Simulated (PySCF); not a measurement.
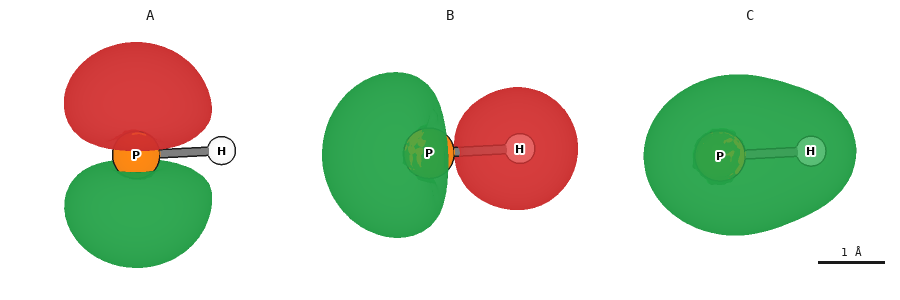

*PH (triplet). Three frontier β-spin orbitals, each drawn at the value that holds 80 % of its norm (green and red are the two phases), in no order; of a degenerate pair one member is drawn.*

Method: PySCF 2.14.0, PBE0/def2-SVP, non-relativistic Hamiltonian with scalar-relativistic core potentials where named, at a bond length of 1.438 Å.

**Label each orbital by symmetry, say whether it is occupied, and order them by energy.**

Orbital C: σ, occupied in this spin, −15.29 eV; mainly on P (75 %).
Orbital B: σ, occupied in this spin, −8.90 eV; mainly on P (70 %).
Orbital A: π, empty in this spin, −2.60 eV; almost wholly on P.
